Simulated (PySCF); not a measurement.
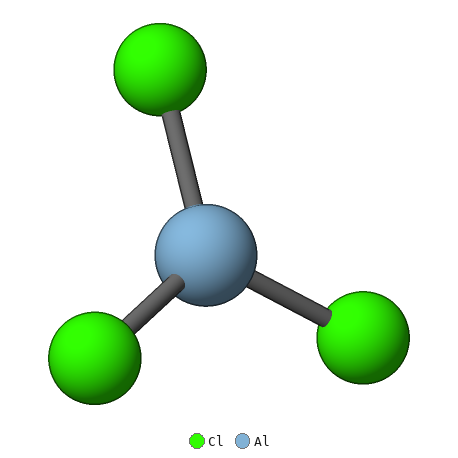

Every bond is drawn as one stick, whatever its order.

Computed geometry: GFN2-xTB optimisation. No frequency run is at hand to confirm it as a minimum.

Question: Which formula does it have?

Answer: AlCl₃, 4 atoms: 1 aluminium and 3 chlorine.

Question: Count the bonded pairs by element.

Answer: 3 Al–Cl.

Question: How many sets of symmetry-equivalent atoms are there?

Answer: 2: 3 Cl, 1 Al.

The TDDFT CAM-B3LYP/def2-SVPD run behind this (4 atoms in its input) needed 4.3 s of wall time on one thread (processor not recorded).
